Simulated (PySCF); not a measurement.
# At³⁺: atomic calculation

At³⁺, configuration 1s2 2s2 2p6 3s2 3p6 3d10 4s2 4p6 4d10 4f14 5s2 5p6 5d10 6s2 6p2, multiplicity 3. Computed at this level: unrestricted PBE, x2c-TZVPPall plus 1 even-tempered diffuse shell per l, spin-free X2C-1e, Gaussian nucleus (PySCF).

Input file:
```python
from pyscf import gto, scf, dft, mp, cc
import basis_set_exchange as bse
mol = gto.M(atom="At 0 0 0", charge=3, spin=2, symmetry="D2h",
            basis=gto.basis.parse(bse.get_basis("x2c-TZVPPall", elements=["At"], fmt="nwchem", augment_diffuse=1)),
            nucmod="G")
mf = dft.UKS(mol, xc="PBE").sfx2c1e()
mf.irrep_nelec = {'Ag': (12, 12), 'B1g': (3, 3), 'B2g': (3, 3), 'B3g': (3, 3), 'Au': (1, 1), 'B1u': (7, 6), 'B2u': (7, 6), 'B3u': (6, 6)}
mf.kernel()
```

The script is an equivalent of what the driver set up; the driver started from orbitals of its own, so the log can be shorter than this script's would be, and it computed the properties (radii, ⟨L²⟩, response) afterwards. It held the occupations shell by shell, which the script's counts by irreducible representation don't always enforce.

Output (extracts):
```
damping factor = 0
level_shift factor = 0
DIIS = <class 'pyscf.scf.diis.CDIIS'>
diis_start_cycle = 1
diis_space = 10
diis_damp = 0
SCF conv_tol = 1e-09
SCF conv_tol_grad = None
number electrons alpha = 42  beta = 40
XC functionals = PBE
    J. P. Perdew, K. Burke, and M. Ernzerhof.,  Phys. Rev. Lett. 77, 3865 (1996)
    J. P. Perdew, K. Burke, and M. Ernzerhof.,  Phys. Rev. Lett. 78, 1396 (1997)
    J. P. Perdew, K. Burke, and M. Ernzerhof.,  Phys. Rev. Lett. 77, 3865 (1996)
    J. P. Perdew, K. Burke, and M. Ernzerhof.,  Phys. Rev. Lett. 78, 1396 (1997)
cycle= 1 E= -22871.5829349941  delta_E= -0.0289  |g|= 0.137  |ddm|= 0.636
cycle= 2 E= -22871.5833604268  delta_E= -0.000425  |g|= 0.0782  |ddm|= 0.0953
cycle= 3 E= -22871.5837487391  delta_E= -0.000388  |g|= 0.0108  |ddm|= 0.0565
cycle= 4 E= -22871.5837636468  delta_E= -1.49e-05  |g|= 0.000321  |ddm|= 0.0127
cycle= 5 E= -22871.5837636679  delta_E= -2.11e-08  |g|= 9.75e-06  |ddm|= 0.000582
cycle= 6 E= -22871.5837636679  delta_E= -3.64e-11  |g|= 6.71e-07  |ddm|= 1.82e-05
converged SCF energy = -22871.5837636679  <S^2> = 2.0009576  2S+1 = 3.0006383
```

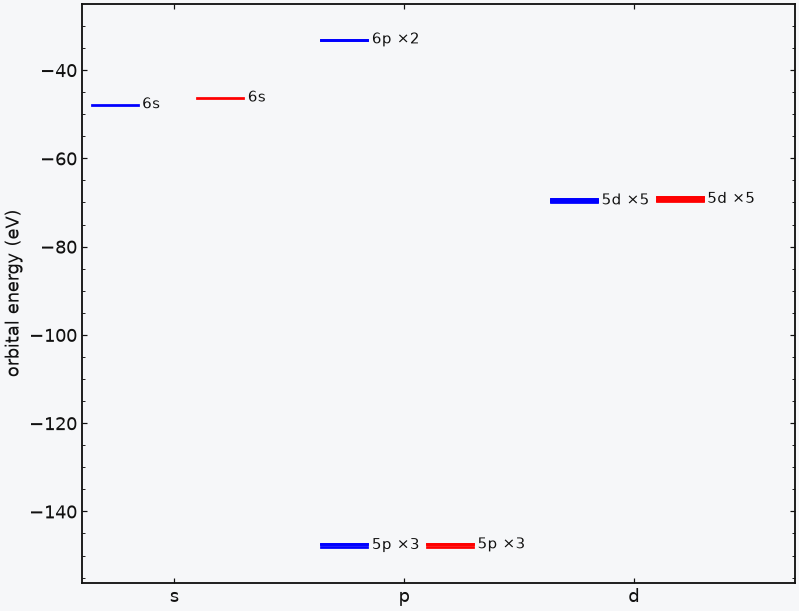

**Figure 1.** Orbital energies of the mean field, from the top down to −148.1 eV, by angular momentum, α spin at the left of each column and β at the right; ×n counts the orbitals under one label. Empty levels that the record names by l alone aren't drawn. The highest filled orbital is 6p α at −33.1 eV, the lowest empty one p α at −33.2 eV.

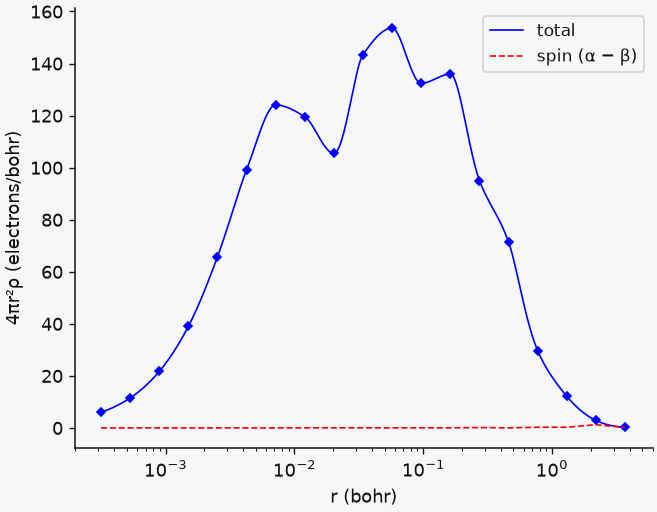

**Figure 2.** Spherically averaged radial density 4πr²ρ of the mean field and its spin part; markers are the stored points, which are sparse, and the line is a monotone interpolation between them. The largest stored value is 154 electrons/bohr at r = 0.057 bohr. Root-mean-square radii of the shells: 4f 0.455, 5s 0.836, 5p 0.947, 5d 1.19, 6s 1.95, 6p 2.38 bohr.

Key numbers:

| quantity | value |
| --- | --- |
| outcome | converged |
| total energy | −22871.5838 hartree |
| ⟨S²⟩ | 2.001 |
| ⟨L²⟩ | 2.00 |
| static polarisability | 11.2 bohr³ |
| C₆ of the like pair | 77.0 hartree bohr⁶ |
| SCF iterations | 6 |
| hardware | 1 CPU thread, shared host |
| CPU time | 26 s (integrals apart) |

Notes:

The driver held the occupations shell by shell, and empty p levels lie below the filled 6p. Radii and densities are those of the two-component orbitals, without the picture-change correction, so the innermost s shells come out slightly too small (about 1 % for 1s near Z = 40, more for heavier atoms).
